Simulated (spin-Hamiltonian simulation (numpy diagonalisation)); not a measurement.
# χT and magnetisation of Eu²⁺

Computed from a spin Hamiltonian for Eu²⁺ in a powder, as isolated centres without exchange between them. Spin S = 7/2; g = 1.9927; no zero-field splitting. χ is taken as moment over field at 0.1 T.

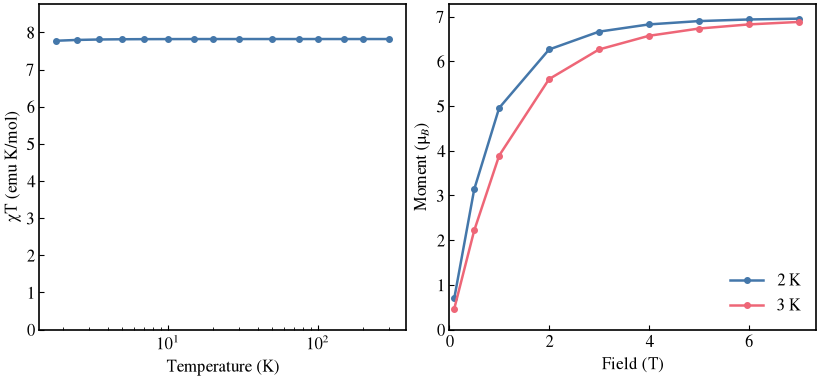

At 300 K χT is 7.821 emu K/mol, an effective moment of 7.91 μ_B. Free spins with S = 7/2 and these g values give the same: N_A μ_B² g² S(S + 1)/3k_B = 7.821. Down to 1.8 K it stays within 1 % of that value: Curie's law holds. At 2 K and 7 T the moment is 6.96 μ_B, close to the saturation value g S = 6.97 μ_B.
